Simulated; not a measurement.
# Al(111) / 5.5 Å vacuum / Ti(0001): current against voltage

Aim: the current through Al(111) / 5.5 Å vacuum / Ti(0001) against voltage, with the density solved under bias.

Method: plane-wave DFT, PBE, PAW files; density and current solved under bias between two reservoirs (Landauer), atoms on ideal sites.

**1. Set-up**

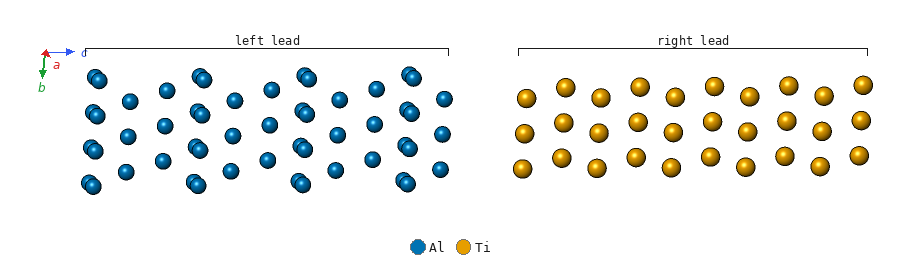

The starting structure, seen from the side, with the c axis across the page (aluminium blue, titanium orange). 1×3×1 cells are drawn. Some periodic images of atoms are drawn too.

The cell holds 21 atoms: 11 Al and 10 Ti. Its edges and angles: a = 2.862 Å, b = 2.862 Å, c = 65.269 Å, α = 90.0°, β = 90.0°, γ = 120.0°. It derives from Al and Ti. Regions: left lead, 11 atoms (11 Al); right lead, 10 atoms (10 Ti). Vacuum lies along c.

**2. Under bias**

The density is solved on a 8×8 mesh with one point along the slab's normal, since vacuum closes the cell; the transmission takes a finer 18×18 mesh, because tunnelling weighs small parts of the zone. The current is taken at 300 K, and the energy step of 0.036 eV resolves that Fermi function; the density is filled with the wider smearing of 0.1 eV, which the coarser mesh needs. The outer part of each lead acts as a reservoir. Both signs of the bias are run because the two electrodes differ.

Input file input.yaml:

```yaml
crystal:
  lattice:
    - [2.862347037, 0.0, 0.0]
    - [-1.4311735185, 2.4788652485, 0.0]
    - [0.0, 0.0, 65.269224327]
  atoms:
    - { symbol: Al, position: [0.0, 0.0, 0.1072480954] }
    - { symbol: Al, position: [0.3333333333, 0.6666666667, 0.1430551177] }
    - { symbol: Al, position: [0.6666666667, 0.3333333333, 0.17886214] }
    - { symbol: Al, position: [0.0, 0.0, 0.2146691623] }
    - { symbol: Al, position: [0.3333333333, 0.6666666667, 0.2504761845] }
    - { symbol: Al, position: [0.6666666667, 0.3333333333, 0.2862832068] }
    - { symbol: Al, position: [0.0, 0.0, 0.3220902291] }
    - { symbol: Al, position: [0.3333333333, 0.6666666667, 0.3578972513] }
    - { symbol: Al, position: [0.6666666667, 0.3333333333, 0.3937042736] }
    - { symbol: Al, position: [0.0, 0.0, 0.4295112959] }
    - { symbol: Al, position: [0.3333333333, 0.6666666667, 0.4653183182] }
    - { symbol: Ti, position: [0.3333333333, 0.6666666667, 0.5495846789] }
    - { symbol: Ti, position: [0.6666666667, 0.3333333333, 0.5877143706] }
    - { symbol: Ti, position: [0.3333333333, 0.6666666667, 0.6258440624] }
    - { symbol: Ti, position: [0.6666666667, 0.3333333333, 0.6639737541] }
    - { symbol: Ti, position: [0.3333333333, 0.6666666667, 0.7021034458] }
    - { symbol: Ti, position: [0.6666666667, 0.3333333333, 0.7402331376] }
    - { symbol: Ti, position: [0.3333333333, 0.6666666667, 0.7783628293] }
    - { symbol: Ti, position: [0.6666666667, 0.3333333333, 0.8164925211] }
    - { symbol: Ti, position: [0.3333333333, 0.6666666667, 0.8546222128] }
    - { symbol: Ti, position: [0.6666666667, 0.3333333333, 0.8927519046] }
kpoints:
  mp_grid: { grid: [8, 8, 1] }
hamiltonian:
  xc: pbe
scf:
  occupations: { method: fermi_dirac, width: 0.1 }
  max_iter: 80
output:
  current_voltage:
    leads: [[4, 5], [15, 17]]
    bias: [0.3, -0.3, 0.6, -0.6]
    kmesh: [18, 18]
    de: 0.036
    electrode_ends: [10, 11]
  write_potential: true
  write_density: true
  volumetric_format: npy
  elf: true
```

Command:

```bash
$ dft run input.yaml --threads 4 --pin off --max-ram 15360MiB --backend cpu --events-out ev --progress --plain --runs-dir out
```

Numbers of over 12 decimals in the logs are rounded to 6 here.

Log:

```text
Engine: dft, x86_64-unknown-linux-gnu
Pseudopotentials: kind: paw
Pseudopotential: Al, paw, valence charge 3, recommended cutoff 420 eV (normal), Al.paw
Pseudopotential: Ti, paw, valence charge 12, recommended cutoff 420 eV (normal), Ti.paw
Functional definition: PBE
  parameter kappa = 0.804
  parameter beta = 0.066725
  exchange = pbe_x(kappa = kappa, mu = beta*pi^2/3)
  correlation = pbe_c(beta = beta)
Crystal: 21 atoms, lattice volume = 463.109 Å³
Basis set: ecut = 420 eV, 9075 PW (Γ)
Bands: 98, of which v1, the nominal top of the filled ones, is band 77 counted from 1 (76 counted from 0)
Symmetry: 6 space group operations
Space group: P3m1 (ITA 156), of the structure as read, at distance tolerance 7.7e-5 Å
k-points: 10 of 64 (time reversal used)
Non-local potential: Al, projectors of the file, l = 0: 2, l = 1: 2, l = 2: 1
Non-local potential: Ti, projectors of the file, l = 0: 3, l = 1: 2, l = 2: 3, l = 3: 1
PAW form: soft (Blöchl's): semilocal exchange-correlation on the pseudo side does not see the compensation charge
PAW one-centre angular grid: Al, 110 points (default); XC on 64 Gauss nodes
PAW one-centre angular grid: Ti, 590 points (default); XC on 64 Gauss nodes
Initial density: superposition of atomic densities (neutral atoms: chi_scale 0, normalization atom), corrected by the library's trained network
Initial wavefunctions: pseudopotential atomic-orbital guess
Functional: x = pbe(κ = 0.804, μ = 0.219515), c = pbe(β = 0.066725)
SCF iter   1: F=—  HF=-30906.704343 eV  |F-HF|=—  |Δ(HF+E_count)|=         —  Δρ=1.17e-2  dr2=1.55e2  ethr=1.77e-3  ⟨swp⟩=9.9  Hψ=4788  notcnv=0
preconditioner: auto → LDOS  [metal: Δε(μ)=0.014 eV  Ē_g=3.658 eV  σ=0.100 eV  W_gap=0.04  n_scr=46 (ndim 8)  ℏωp=14.7 eV  f_vac=0.179  D(μ)=23.59/eV (n_scr^D=272)  β→1.0]
SCF iter   2: F=—  HF=-30906.491478 eV  |F-HF|=—  |Δ(HF+E_count)|=   2.13e-1  Δρ=1.87e-3  dr2=2.46e-1  ethr=1.77e-3  ⟨swp⟩=1.5  Hψ=1138  notcnv=0
SCF iter   3: F=—  HF=-30906.489393 eV  |F-HF|=—  |Δ(HF+E_count)|=   2.09e-3  Δρ=1.02e-3  dr2=1.47e-2  ethr=1.61e-4  ⟨swp⟩=1.7  Hψ=1077  notcnv=0
SCF iter   4: F=—  HF=-30906.488169 eV  |F-HF|=—  |Δ(HF+E_count)|=   1.22e-3  Δρ=1.38e-4  dr2=4.24e-4  ethr=9.61e-6  ⟨swp⟩=2.8  Hψ=1362  notcnv=0
SCF iter   5: F=—  HF=-30906.488205 eV  |F-HF|=—  |Δ(HF+E_count)|=   3.62e-5  Δρ=5.90e-5  dr2=1.25e-4  ethr=2.77e-7  ⟨swp⟩=3.6  Hψ=1879  notcnv=0
SCF iter   6: F=—  HF=-30906.488201 eV  |F-HF|=—  |Δ(HF+E_count)|=   3.91e-6  Δρ=2.59e-5  dr2=1.00e-5  ethr=8.19e-8  ⟨swp⟩=2.0  Hψ=1119  notcnv=0
SCF iter   7: F=—  HF=-30906.488284 eV  |F-HF|=—  |Δ(HF+E_count)|=   8.34e-5  Δρ=8.25e-6  dr2=1.42e-6  ethr=6.55e-9  ⟨swp⟩=2.9  Hψ=1513  notcnv=0
SCF iter   8: F=—  HF=-30906.488285 eV  |F-HF|=—  |Δ(HF+E_count)|=   2.27e-7  Δρ=3.95e-6  dr2=2.91e-7  ethr=9.27e-10  ⟨swp⟩=2.5  Hψ=1412  notcnv=0
SCF iter   9: F=-30906.488285 eV  HF=-30906.488285 eV  |F-HF|=1.27e-8  |Δ(HF+E_count)|=   1.94e-8  Δρ=1.26e-6  dr2=2.36e-8  ethr=6.54e-11  ⟨swp⟩=31.0  Hψ=3284  notcnv=0
SCF 1 converged in 9 iterations: F = -30906.488285 eV  dr2 = 2.36e-8
  greatest PAW one-centre occupation: 0.999 electrons in one spin orbital (limit 2), on the Ti atom at site 15 (counted from 0), in its partial waves of l = 0
bias +0 V, iteration  1: dr2 5.52e-1 eV, mean Fermi level 7.1589 eV
bias +0 V, iteration  2: dr2 2.54e-3 eV, mean Fermi level 7.1650 eV
bias +0 V, iteration  3: dr2 1.50e-4 eV, mean Fermi level 7.1644 eV
bias +0 V, iteration  4: dr2 2.85e-4 eV, mean Fermi level 7.1641 eV
bias +0 V, iteration  5: dr2 2.88e-6 eV, mean Fermi level 7.1644 eV
bias +0 V, iteration  6: dr2 3.82e-7 eV, mean Fermi level 7.1645 eV
bias +0 V, iteration  7: dr2 2.95e-8 eV, mean Fermi level 7.1645 eV
bias +0.3 V, iteration  1: dr2 8.30e1 eV, mean Fermi level 7.2445 eV
bias +0.3 V, iteration  2: dr2 3.10e0 eV, mean Fermi level 7.1796 eV
bias +0.3 V, iteration  3: dr2 2.65e-2 eV, mean Fermi level 7.1646 eV
bias +0.3 V, iteration  4: dr2 3.34e-4 eV, mean Fermi level 7.1631 eV
bias +0.3 V, iteration  5: dr2 2.17e-5 eV, mean Fermi level 7.1632 eV
bias +0.3 V, iteration  6: dr2 2.36e-5 eV, mean Fermi level 7.1632 eV
bias +0.3 V, iteration  7: dr2 5.62e-7 eV, mean Fermi level 7.1632 eV
bias +0.3 V, iteration  8: dr2 9.26e-8 eV, mean Fermi level 7.1632 eV
bias -0.3 V, iteration  1: dr2 2.13e-2 eV, mean Fermi level 7.1652 eV
bias -0.3 V, iteration  2: dr2 6.09e-3 eV, mean Fermi level 7.1670 eV
bias -0.3 V, iteration  3: dr2 8.05e-4 eV, mean Fermi level 7.1667 eV
bias -0.3 V, iteration  4: dr2 1.21e-5 eV, mean Fermi level 7.1668 eV
bias -0.3 V, iteration  5: dr2 2.80e-5 eV, mean Fermi level 7.1666 eV
bias -0.3 V, iteration  6: dr2 2.08e-6 eV, mean Fermi level 7.1666 eV
bias -0.3 V, iteration  7: dr2 6.41e-7 eV, mean Fermi level 7.1666 eV
bias -0.3 V, iteration  8: dr2 1.36e-7 eV, mean Fermi level 7.1666 eV
bias -0.3 V, iteration  9: dr2 3.77e-9 eV, mean Fermi level 7.1666 eV
bias +0.6 V, iteration  1: dr2 3.10e-1 eV, mean Fermi level 7.1630 eV
bias +0.6 V, iteration  2: dr2 1.64e-2 eV, mean Fermi level 7.1619 eV
bias +0.6 V, iteration  3: dr2 3.98e-4 eV, mean Fermi level 7.1631 eV
bias +0.6 V, iteration  4: dr2 1.86e-4 eV, mean Fermi level 7.1625 eV
bias +0.6 V, iteration  5: dr2 1.38e-5 eV, mean Fermi level 7.1629 eV
bias +0.6 V, iteration  6: dr2 2.12e-6 eV, mean Fermi level 7.1631 eV
bias +0.6 V, iteration  7: dr2 3.80e-7 eV, mean Fermi level 7.1631 eV
bias +0.6 V, iteration  8: dr2 2.01e-8 eV, mean Fermi level 7.1631 eV
bias -0.6 V, iteration  1: dr2 1.46e-1 eV, mean Fermi level 7.1657 eV
bias -0.6 V, iteration  2: dr2 3.57e-2 eV, mean Fermi level 7.1695 eV
bias -0.6 V, iteration  3: dr2 1.41e-4 eV, mean Fermi level 7.1688 eV
bias -0.6 V, iteration  4: dr2 6.58e-5 eV, mean Fermi level 7.1692 eV
bias -0.6 V, iteration  5: dr2 7.28e-4 eV, mean Fermi level 7.1685 eV
bias -0.6 V, iteration  6: dr2 6.43e-5 eV, mean Fermi level 7.1688 eV
bias -0.6 V, iteration  7: dr2 1.28e-5 eV, mean Fermi level 7.1689 eV
bias -0.6 V, iteration  8: dr2 6.08e-7 eV, mean Fermi level 7.1691 eV
bias -0.6 V, iteration  9: dr2 1.31e-7 eV, mean Fermi level 7.1691 eV
bias -0.6 V, iteration 10: dr2 4.20e-9 eV, mean Fermi level 7.1691 eV
transmission: 122 of 1184 steps passed
transmission: 242 of 1184 steps passed
[...]
transmission: 1184 of 1184 steps passed
WARN: The output density's exchange-correlation potential varies sharply where the density is thin. Do not read a vacuum level from v_tot or v_xc, or from such a field of the output density. On a cell that repeats whose density bears no net charge and no dipole along the vacuum's axis use v_es (v_loc + v_h of the components); under efield.dipole_correction with no amplitude use v_es + v_field, which holds any externa [...]
SCF converged after 9 iterations
Free energy (F): -30906.488285 eV
Harris-Foulkes:  -30906.488285 eV  (|F-HF|=1.27e-8)
Internal energy: -30905.802840 eV  (E = F + TS)
E sigma→0 (E₀):  -30906.145562 eV
Entropy (-TS):   -0.685445 eV (-32.640 meV/atom)
Fermi energy:    7.157071 eV
--- Per-component energies (eV) ---
  E_band       = -2215.304854
  E_kinetic    = 2964.891236
  E_local      = -474744.962560  (includes V_loc(G=0)·N_el)
  E_nonlocal   = 197.420788
  E_hartree    = 236323.412253
  E_xc         = -1405.437308
  E_vxc        = -1529.405975  (∫ρ·V_xc dr)
  E_paw        = -15617.008962  (= ΣΔE_a)
  E_vpaw       = -1750.053388  (= ΣTr[D̂ρ^β])
  E_aug_tail   = 0.001170  (compensation charges beyond the density's cutoff)
  E_ewald      = 221375.880543
  E_smearing   = -0.685445  (= −TS)
  E_closure    = 0.000000  (closes the sum)
  Σ components = -30906.488285   (vs F -30906.488285, Δ=0.00e0)
--- Band table (eV; the first three rows and the last of 10) ---
  k-point 0: bands = [... 73 lower, 7.3055, 7.4323, 7.5080, 8.0454, 8.0454, 8.0481, 8.0481, 8.0700, ... 17 higher]
  k-point 1: bands = [... 73 lower, 7.3962, 7.4263, 7.4311, 7.7229, 7.7475, 7.7898, 7.8713, 7.8874, ... 17 higher]
  k-point 2: bands = [... 73 lower, 7.1744, 7.1897, 7.3457, 7.4316, 7.4685, 7.5788, 7.6004, 7.6749, ... 17 higher]
  k-point 9: bands = [... 73 lower, 6.4716, 6.5073, 6.5374, 6.6286, 6.7004, 6.7865, 6.8506, 6.8687, ... 17 higher]
--- Current–voltage curve ---
  leads      : [4, 5] from 7.00 to 30.37 and [15, 17] from 35.87 to 58.27 Å, reservoirs outside 21.87 and 44.02
  electrodes : end at 30.37 and 35.87 Å
  density    : 172 bands, filled at a thermal energy of 1.000e-1 eV; current at 300 K
  bias (V)   current (A)   every other point   every other energy   edges, levels   drop (V)   electrons moved   misfit (meV)   iterations
        +0      0.0000e0            0.0000e0             0.0000e0        0.0000e0     +0.000            0.00e0           43.8   7
      +0.3     1.9143e-6           1.9956e-6            1.9211e-6       1.1670e-6     +0.283           2.98e-3           47.0   8
      -0.3    -2.5377e-6          -2.6658e-6           -2.5371e-6      5.7236e-10     -0.274          -2.66e-3           38.2   9
      +0.6     3.1307e-6           3.2951e-6            3.1029e-6       8.3171e-7     +0.572           7.21e-3           48.7   8
      -0.6    -4.8594e-6          -4.8864e-6           -4.8657e-6       1.5233e-7     -0.552          -5.80e-3           32.7   10
  At 0 V the conductance is 7.3661e-6 S, 1.0382e14 S/m².
```

Wall time 6.6 min (4 threads of Intel Xeon Platinum 8259CL at 2.50GHz (Skylake/Cascade Lake), shared host); peak memory 2.3 GiB; 23 min of CPU time.

Reading the cycles: dr2 is the Hartree energy of the density residual (eV), the measure of convergence; HF is the Harris–Foulkes estimate of the energy, which meets the free energy F at convergence.

This step gave:

| Quantity | Value |
| --- | --- |
| free energy | -30906.4883 eV |
| energy at zero smearing | -30906.1456 eV |
| Fermi energy | 7.157 eV |
| conductance at 0 V | 1.04e14 S/m² |
| conductance at 0 V per cell | 0.09507 G₀ |
| current at 0.3 V | 1.91e-6 A |
| voltage drop at 0.3 V | 0.2827 V |
| current at -0.3 V | -2.54e-6 A |
| voltage drop at -0.3 V | -0.2745 V |
| current at 0.6 V | 3.13e-6 A |
| voltage drop at 0.6 V | 0.5725 V |
| current at -0.6 V | -4.86e-6 A |
| voltage drop at -0.6 V | -0.5515 V |
| cell area | 7.095 Å² |
| I/V at the lowest positive bias, per cell | 0.08235 G₀ |

Cell area 7.095 Å². The current through one cell, I by bias:

```csv
bias (V),"current through one cell, I (μA)"
-0.600,-4.86
-0.300,-2.54
0.000,0
0.300,1.91
0.600,3.13
```

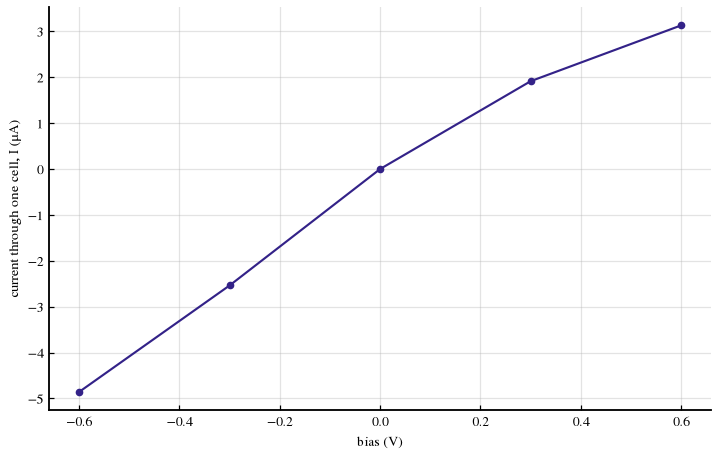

Current through one cell, I against bias.

Curves for up to five of the biases; the window between the two Fermi levels is ±V/2. Transmission per spin, zone mean against energy, zero at the mean Fermi level; read off at these points:

```csv
energy (eV),0 V,0.3 V,-0.3 V,0.6 V,-0.6 V
-0.50,-,-,-,0.0715,0.0487
-0.40,-,0.0728,0.0623,0.0872,0.0546
-0.30,-,0.0945,0.0754,0.0961,0.0655
-0.25,0.0936,0.0997,0.0829,0.0973,0.0782
-0.20,0.105,0.0981,0.0939,0.0893,0.0871
-0.18,0.108,0.101,0.0938,0.0869,0.0893
-0.14,0.114,0.100,0.102,0.0889,0.102
-0.10,0.111,0.0940,0.113,0.0886,0.112
0.00,0.0955,0.0852,0.128,0.0528,0.118
0.10,0.0799,0.0584,0.0965,0.0439,0.137
0.14,0.0853,0.0539,0.0873,0.0424,0.132
0.20,0.0844,0.0476,0.0752,0.0540,0.0990
0.30,-,0.0528,0.0881,0.0483,0.0771
0.32,-,0.0567,0.0905,0.0553,0.0741
0.40,-,0.0569,0.0577,0.0444,0.0814
0.50,-,-,-,0.0498,0.0794
```

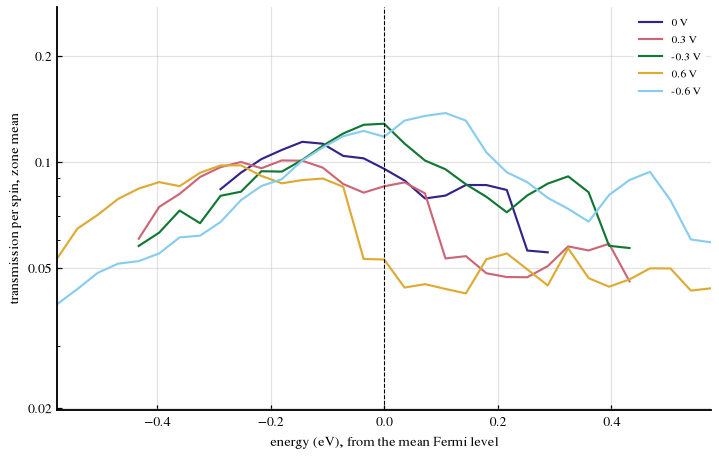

Transmission per spin, zone mean, plotted against energy.

The open channels of the leads at 0 V, zone mean by energy, zero at the Fermi level:

```csv
energy (eV),channels left,channels right
-0.288,1.24,0.571
-0.252,1.28,0.404
-0.216,1.28,0.469
-0.180,1.32,0.543
-0.144,1.35,0.593
-0.108,1.32,0.593
-0.072,1.32,0.444
-0.036,1.30,0.5
0.000,1.34,0.497
0.036,1.37,0.571
0.072,1.37,0.590
0.108,1.37,0.904
0.144,1.37,0.997
0.180,1.30,1.07
0.216,1.37,1.22
0.252,1.37,1.23
0.288,1.43,1.19
```

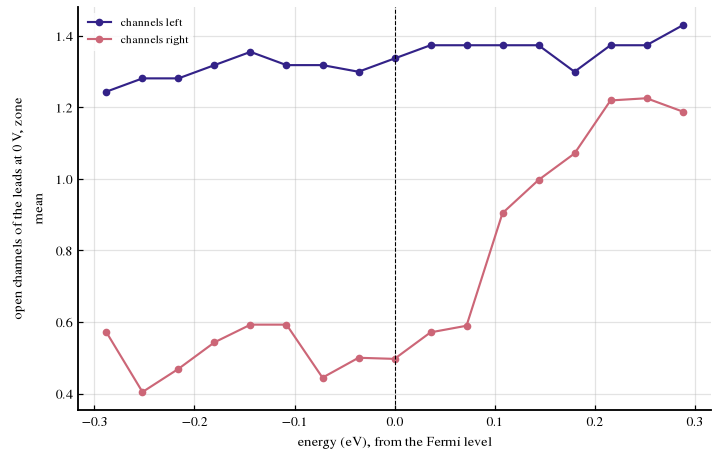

Open channels of the leads at 0 V, zone mean, plotted against energy.

(Part 1 of 2 ends here.)

[Logs are printed without paths, hosts, clocks, repeated set-up lines and the standing remarks that a program may print on its own settings, such as how far it seeks lower states.]

[Hosts, paths, dates, database ids (printed as entryN), source tags and the programs' standing remarks are cut or masked in the printed files.]
